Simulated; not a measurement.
Single-point calculation, with input and output: ZrSe$_{3}$

System: ZrSe$_{3}$ (Pm-3n, 8 atoms in the cell).
Method: DFT PBE, scalar-relativistic, plane waves, PAW, no spin polarisation.

The structure was made by swapping elements on the sites of another compound; it need not be a known phase. It belongs to a series of runs on one base structure; here: A15 type (Pm-3n, No. 223). Figures and captions count atoms from 1; the log counts them from 0 in places.

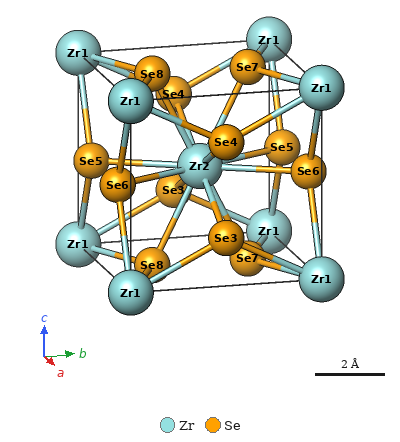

Fig. 1: The structure as given in the input (ball-and-stick view of the cell of the calculation, seen slightly off an axis; atoms are numbered from 1 in the order of the input).

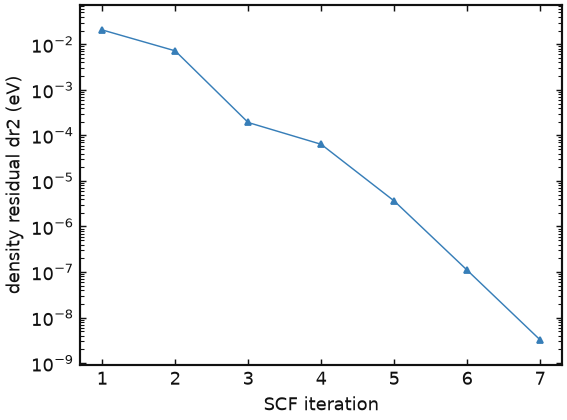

Fig. 2: Convergence of the self-consistent field: density residual dr2 against the SCF iteration. The residual falls at every step.

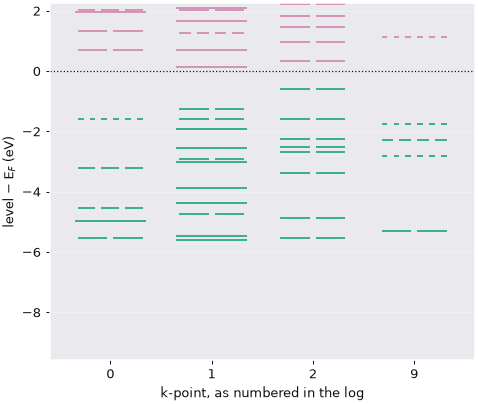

Fig. 3: Kohn–Sham levels near the Fermi level (dotted) at the few k-points that the log prints; levels within 0.02 eV of each other stand side by side. The system is metallic on the full mesh.

These pictures come from the run below.

The input:
```yaml
crystal:
  lattice:
    - [5.7962269988, 0.0, 0.0]
    - [0.0, 5.7962269988, 0.0]
    - [0.0, 0.0, 5.7962269988]
  atoms:
    - { symbol: Zr, position: [0.0, 0.0, 0.0] }
    - { symbol: Zr, position: [0.5, 0.5, 0.5] }
    - { symbol: Se, position: [0.0, 0.5, 0.25] }
    - { symbol: Se, position: [0.0, 0.5, 0.75] }
    - { symbol: Se, position: [0.25, 0.0, 0.5] }
    - { symbol: Se, position: [0.75, 0.0, 0.5] }
    - { symbol: Se, position: [0.5, 0.75, 0.0] }
    - { symbol: Se, position: [0.5, 0.25, 0.0] }
basis:
  ecutwfc: 420
kpoints:
  mp_grid: { grid: [4, 4, 4] }
hamiltonian:
  xc: pbe
scf:
  occupations: { method: gaussian, width: 0.1 }
  lower_state_search: "off"
output:
  forces: true
  stress: true
  eigenvalues: true
```

Command:
```bash
dft run input.yaml --threads 1 --pin off --max-ram 2560MiB --backend cpu --events-out ev --progress --plain --runs-dir out
```

Output:
```
Engine: dft, x86_64-unknown-linux-gnu
Pseudopotentials: kind: paw
Pseudopotential: Zr, paw, valence charge 12, recommended cutoff 420 eV (normal), Zr.paw
Pseudopotential: Se, paw, valence charge 16, recommended cutoff 420 eV (normal), Se.paw
Functional definition: PBE
  parameter kappa = 0.804
  parameter beta = 0.06672455060314922
  exchange = pbe_x(kappa = kappa, mu = beta*pi^2/3)
  correlation = pbe_c(beta = beta)
Crystal: 8 atoms, lattice volume = 194.731 Å³
Basis set: ecut = 420 eV, 3791 PW (Γ), exchange–correlation on 80×80×80 points (8 copies of the dense FFT grid, shifted against one another)
Bands: 72, of which v1, the nominal top of the filled ones, is band 60 counted from 1 (59 counted from 0)
Symmetry: 48 space group operations
Space group: Pm-3n (ITA 223), of the structure as read, at distance tolerance 5.8e-5 Å
k-points: 10 of 64
Non-local potential: Zr, projectors of the file, l = 0: 3, l = 1: 2, l = 2: 2, l = 3: 2
Non-local potential: Se, projectors of the file, l = 0: 2, l = 1: 2, l = 2: 3, l = 3: 1
PAW form: soft (Blöchl's): semilocal exchange-correlation on the pseudo side does not see the compensation charge
PAW one-centre angular grid: Zr, 590 points (default); XC on 64 Gauss nodes
PAW one-centre angular grid: Se, 590 points (default); XC on 64 Gauss nodes
Initial density: superposition of atomic densities (neutral atoms: chi_scale 0, normalization atom), corrected by the library's trained network
Initial wavefunctions: pseudopotential atomic-orbital guess
Functional: x = pbe(κ = 0.804, μ = 0.2195149727645171), c = pbe(β = 0.06672455060314922)
SCF iter   1: F=—  HF=-41185.719404 eV  |F-HF|=—  |Δ(HF+E_count)|=         —  Δρ=3.62e-3  dr2=2.07e-2  ethr=1.77e-3  ⟨swp⟩=5.5  Hψ=2303  notcnv=0
preconditioner: auto → Resta (q_TF=auto, 2.517 Å⁻¹)  ε∞=7.3  [insulator: Δε(μ)=0.171 eV  Ē_g=7.026 eV  σ=0.100 eV  W_gap=0.56  n_scr=56 (ndim 8)  ℏωp=17.7 eV  f_vac=0.000  D(μ)=5.56/eV (n_scr^D=32)  ε∞_Penn≈7.3]
SCF iter   2: F=—  HF=-41185.718109 eV  |F-HF|=—  |Δ(HF+E_count)|=   1.30e-3  Δρ=2.06e-3  dr2=7.19e-3  ethr=1.73e-5  ⟨swp⟩=1.6  Hψ=920  notcnv=0
SCF iter   3: F=—  HF=-41185.717722 eV  |F-HF|=—  |Δ(HF+E_count)|=   3.87e-4  Δρ=3.09e-4  dr2=1.92e-4  ethr=5.99e-6  ⟨swp⟩=2.9  Hψ=1269  notcnv=0
automatic band count: iteration 3 solves 71 bands in place of 72: the levels show a gap, and the empty bands left out lie too high to hold charge; the band table lists the bands solved (type scf.n_extra_bands for more)
SCF iter   4: F=—  HF=-41185.717504 eV  |F-HF|=—  |Δ(HF+E_count)|=   2.19e-4  Δρ=1.87e-4  dr2=6.38e-5  ethr=1.60e-7  ⟨swp⟩=2.0  Hψ=1262  notcnv=0
SCF iter   5: F=—  HF=-41185.717263 eV  |F-HF|=—  |Δ(HF+E_count)|=   2.41e-4  Δρ=4.49e-5  dr2=3.64e-6  ethr=5.32e-8  ⟨swp⟩=2.0  Hψ=1251  notcnv=0
SCF iter   6: F=—  HF=-41185.717258 eV  |F-HF|=—  |Δ(HF+E_count)|=   4.98e-6  Δρ=1.01e-5  dr2=1.10e-7  ethr=3.04e-9  ⟨swp⟩=2.0  Hψ=1266  notcnv=0
SCF iter   7: F=-41185.717258 eV  HF=-41185.717258 eV  |F-HF|=1.24e-9  |Δ(HF+E_count)|=   7.02e-8  Δρ=1.32e-6  dr2=3.24e-9  ethr=8.33e-11  ⟨swp⟩=6.4  Hψ=2635  notcnv=0
SCF 1 converged in 7 iterations: F = -41185.717258 eV  dr2 = 3.24e-9
  greatest PAW one-centre occupation: 1.000 electrons in one spin orbital (limit 2), on the Se atom at site 7 (counted from 0), in its partial waves of l = 2
SCF converged after 7 iterations
Free energy (F): -41185.717258 eV
Harris-Foulkes:  -41185.717258 eV  (|F-HF|=1.24e-9)
Internal energy: -41185.689369 eV  (E = F + TS)
E sigma→0 (E₀):  -41185.703314 eV
Entropy (-TS):   -0.027889 eV (-3.486 meV/atom)
Fermi energy:    10.077322 eV
--- Per-component energies (eV) ---
  E_band       = -2466.508798
  E_kinetic    = 1344.378767
  E_local      = -15068.886761  (includes V_loc(G=0)·N_el)
  E_nonlocal   = -3410.522579
  E_hartree    = 7239.033867
  E_xc         = -937.122060
  E_vxc        = -955.829276  (∫ρ·V_xc dr)
  E_paw        = -17378.524683  (= ΣΔE_a)
  E_vpaw       = 1146.288285  (= ΣTr[D̂ρ^β])
  E_aug_tail   = -0.003553  (compensation charges beyond the density's cutoff)
  E_ewald      = -12974.042367
  E_smearing   = -0.027889  (= −TS)
  E_closure    = -0.000000  (closes the sum)
  Σ components = -41185.717258   (vs F -41185.717258, Δ=0.00e0)
--- Forces (eV/Å), atoms counted from 1 ---
  atom   1  Zr     0.00000000     0.00000000     0.00000000
  atom   2  Zr     0.00000000    -0.00000000     0.00000000
  atom   3  Se    -0.00000000    -0.00000000     0.00000000
  atom   4  Se    -0.00000000    -0.00000000    -0.00000000
  atom   5  Se    -0.00000000     0.00000000     0.00000000
  atom   6  Se    -0.00000000    -0.00000000     0.00000000
  atom   7  Se    -0.00000000    -0.00000000     0.00000000
  atom   8  Se     0.00000000     0.00000000     0.00000000
  max |Σ_I F_I| component: 4.66e-18 eV/Å
--- Stress (GPa, compression-positive) ---
      -13.107446      -0.000000       0.000000
        0.000000     -13.107446       0.000000
        0.000000       0.000000     -13.107446
  P = ⅓ Tr σ = -13.1074 GPa (-131.074 kbar)
--- Band table (eV; the first three rows and the last of 10) ---
  k-point 0: bands = ["-40.8052", "-40.8050", "-38.0362", "-38.0359", "-38.0359", "-38.0172", "-38.0172", "-38.0172", "-37.9857", "-37.9857", "-37.9857", "-37.9846", "-37.9846", "-37.9846", "-37.9803", "-37.9803", "-37.9803", "-37.9802", "-37.9802", "-37.9802", "-37.8491", "-37.8490", "-37.8490", "-37.8485", "-37.8484", "-37.8484", "-37.8484", "-37.8484", "-37.8484", "-37.8484", "-37.8474", "-37.8474", "-18.6906", "-18.6906", "-18.6906", "-18.6864", "-18.6864", "-18.6864", "-4.4840", "-3.1757", "-3.1757", "-1.6697", "-1.6697", "-1.6697", "4.5431", "4.5431", "5.1146", "5.5476", "5.5476", "5.5476", "6.8655", "6.8655", "6.8655", "8.4811", "8.4811", "8.4811", "8.4928", "8.4928", "8.4928", "10.7945", "10.7945", "11.4248", "11.4248", "12.0520", "12.1214", "12.1214", "12.1214", "12.4298", "12.4298", "12.4298", "12.5282"]
  k-point 1: bands = ["-40.8052", "-40.8051", "-38.0361", "-38.0359", "-38.0332", "-38.0199", "-38.0172", "-38.0172", "-37.9855", "-37.9854", "-37.9854", "-37.9847", "-37.9842", "-37.9842", "-37.9810", "-37.9810", "-37.9803", "-37.9803", "-37.9803", "-37.9802", "-37.8489", "-37.8489", "-37.8489", "-37.8487", "-37.8487", "-37.8486", "-37.8485", "-37.8484", "-37.8482", "-37.8482", "-37.8475", "-37.8474", "-18.6906", "-18.6899", "-18.6899", "-18.6876", "-18.6870", "-18.6870", "-4.3047", "-3.3695", "-3.0152", "-1.9962", "-1.6756", "-1.6756", "4.4824", "4.6059", "5.3481", "5.3481", "5.7009", "6.2183", "7.0496", "7.1673", "7.1673", "7.5133", "8.1698", "8.4887", "8.4887", "8.8193", "8.8193", "10.2013", "10.7886", "11.3476", "11.3560", "11.3577", "11.3577", "11.7442", "12.1084", "12.1084", "12.1730", "12.4630", "12.5187"]
  k-point 2: bands = ["-40.8051", "-40.8051", "-38.0360", "-38.0360", "-38.0266", "-38.0266", "-38.0172", "-38.0172", "-37.9853", "-37.9853", "-37.9851", "-37.9851", "-37.9827", "-37.9827", "-37.9826", "-37.9826", "-37.9803", "-37.9803", "-37.9803", "-37.9803", "-37.8489", "-37.8489", "-37.8488", "-37.8488", "-37.8486", "-37.8486", "-37.8486", "-37.8486", "-37.8481", "-37.8481", "-37.8475", "-37.8475", "-18.6898", "-18.6898", "-18.6885", "-18.6885", "-18.6884", "-18.6884", "-3.8473", "-3.8473", "-2.5761", "-2.5761", "-1.6815", "-1.6815", "4.5496", "4.5496", "5.2030", "5.2030", "6.6867", "6.6867", "7.3893", "7.3893", "7.5507", "7.5507", "7.8229", "7.8229", "8.4968", "8.4968", "9.4986", "9.4986", "10.4115", "10.4115", "11.0600", "11.0600", "11.5322", "11.5322", "11.8958", "11.8958", "12.3120", "12.3120", "12.5443"]
  k-point 9: bands = ["-40.8051", "-40.8051", "-38.0266", "-38.0266", "-38.0266", "-38.0266", "-38.0266", "-38.0266", "-37.9829", "-37.9829", "-37.9829", "-37.9829", "-37.9827", "-37.9827", "-37.9827", "-37.9827", "-37.9827", "-37.9827", "-37.9823", "-37.9823", "-37.8488", "-37.8488", "-37.8488", "-37.8488", "-37.8488", "-37.8488", "-37.8480", "-37.8480", "-37.8480", "-37.8480", "-37.8480", "-37.8480", "-18.6896", "-18.6896", "-18.6896", "-18.6896", "-18.6896", "-18.6896", "-2.8299", "-2.8299", "-2.8299", "-2.8299", "-2.8299", "-2.8299", "4.7833", "4.7833", "7.2581", "7.2581", "7.2581", "7.2581", "7.2581", "7.2581", "7.8070", "7.8070", "7.8070", "7.8070", "8.3233", "8.3233", "8.3233", "8.3233", "8.3233", "8.3233", "11.2128", "11.2128", "11.2128", "11.2128", "11.2128", "11.2128", "12.3743", "12.3743", "12.3743"]
```

Results in brief:

| quantity | value |
| --- | --- |
| outcome | converged |
| space group (tolerance 0.01 Å) | Pm-3n (223) |
| electrons treated | 120 |
| free energy | −41185.7173 eV |
| Fermi energy | 10.077 eV |
| gap on the k-point mesh | none (metallic) |
| pressure | −13.11 GPa |
| largest force (length of the vector) | under 0.001 eV/Å |
| hardware | 1 thread of Intel Xeon (Granite Rapids), 192 GiB of memory available, shared host |
| wall time | 4 s |
| peak memory | 0.53 GiB |

The cell is under a tension of 13.1 GPa at this level, so it is not at its equilibrium volume.
